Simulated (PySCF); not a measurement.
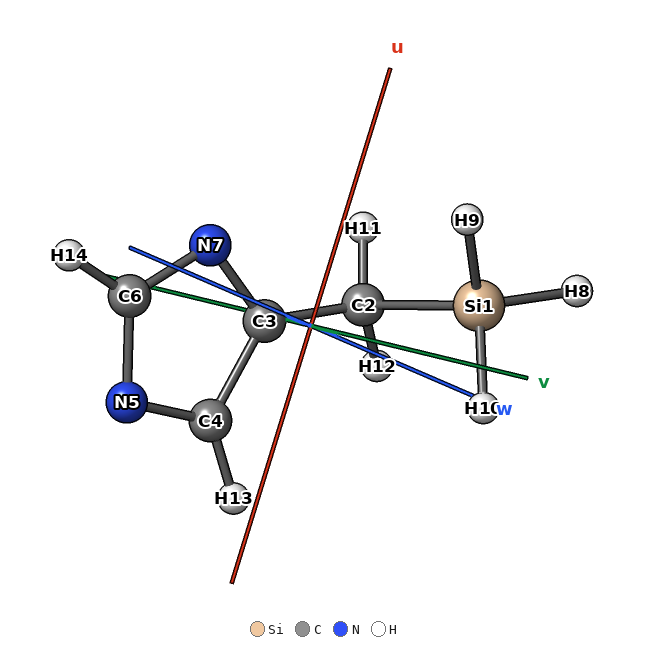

The lines u, v and w are the principal axes of the g tensor. The species is neutral and a spin doublet. The computed structure is the end point of a PBE0-D3(BJ)/def2-SVP optimisation. No frequency run is at hand to confirm it as a minimum. Properties computed with UKS B3LYP, IGLO-III on C N Si, pcH-1 on H, non-relativistic, mean-field spin-orbit, GIAO (PySCF 2.14.0).

Question. Along which axis does g lie farthest from the free-electron value?

Answer. Along w: the shift is −704 ppm.

Give the principal values and shifts.

| axis | g | shift (ppm) |
| --- | --- | --- |
| u | 2.00298 | 657 |
| v | 2.00214 | −184 |
| w | 2.00162 | −704 |

The PySCF run behind this (14 atoms in its input) needed 3 min of wall time on one thread (processor not recorded).
